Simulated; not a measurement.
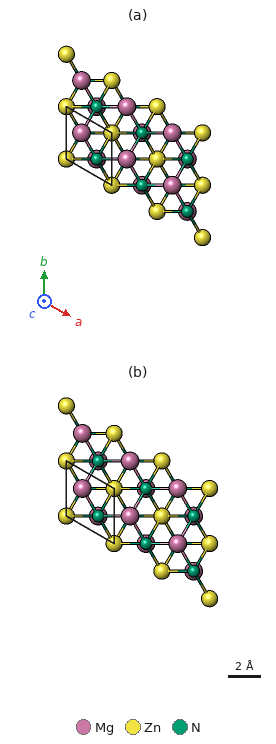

The structure of solid Mg2ZnN2 (a generated structure, set up in P-3m1) (coarse preliminary run) before (top) and after (bottom) a relaxation, at one scale.

The picture is a ball-and-stick view of the cell of the calculation, repeated 3 × 2 × 1 with one cell outlined, seen along the c axis.

The calculation used DFT PBEsol, scalar-relativistic, plane waves, PAW.

Input file:
```yaml
crystal:
  lattice:
    - [3.2820184299, 0.0, 0.0]
    - [-1.641009215, 2.842311336, 0.0]
    - [0.0, 0.0, 5.6222962499]
  atoms:
    - { symbol: Mg, position: [0.3333333333, 0.6666666667, 0.8599052] }
    - { symbol: Mg, position: [0.6666666667, 0.3333333333, 0.1400948] }
    - { symbol: Zn, position: [0.0, 0.0, 0.5] }
    - { symbol: "N", position: [0.3333333333, 0.6666666667, 0.23250568] }
    - { symbol: "N", position: [0.6666666667, 0.3333333333, 0.76749432] }
basis:
  ecutwfc: 420
kpoints:
  mp_grid: { grid: [9, 9, 4] }
hamiltonian:
  xc: pbesol
scf:
  occupations: { method: gaussian, width: 0.1 }
output:
  forces: true
  stress: true
  eigenvalues: true
relax:
  adjacent_minimum: "off"
  f_tol: 0.05
  max_steps: 80
  cell: { stress_tol: 0.5 }
```

Summarise the run.

After 5 accepted moves (6 points after the start) the energy has fallen by 144 meV per atom. The largest force component goes from 1.8 to 0.0029 eV/Å. Pressure: 15.43 GPa at the start and 0.34 GPa at the end. At 1 point the geometry stayed and the basis and grid were re-selected for the new cell (energy shift of 3.0 meV per atom at most each time). The largest moves relative to the cell, 0.16 Å, are those of Mg1 and Mg2. Mg1 goes along −c. By element the largest moves are Mg 0.16 Å, N 0.13 Å. Zn stays in place. The drawn cell changes as follows: a = b 3.282 → 3.452 Å (+5.2 %), c 5.622 → 5.430 Å (−3.4 %); the volume changes by +6.9 %. Near-neighbour distances that change, for instance: Mg1–Mg2 2.464 → 2.718 Å, Mg1–N4 2.095 → 2.316 Å, Mg1–N5 1.965 → 2.047 Å, Zn3–N4 2.419 → 2.392 Å. Bond angles that change, for instance: N4–Zn3–N5 94.6° → 87.6°, N4–Zn3–N4 85.4° → 92.4°, N4–Mg1–N5 105.3° → 103.2°. The space group stays P-3m1 (No. 164).

The PBEsol cell relaxation behind this (5 atoms in its input) took 24 s on one thread (processor not recorded). The program was a development build.
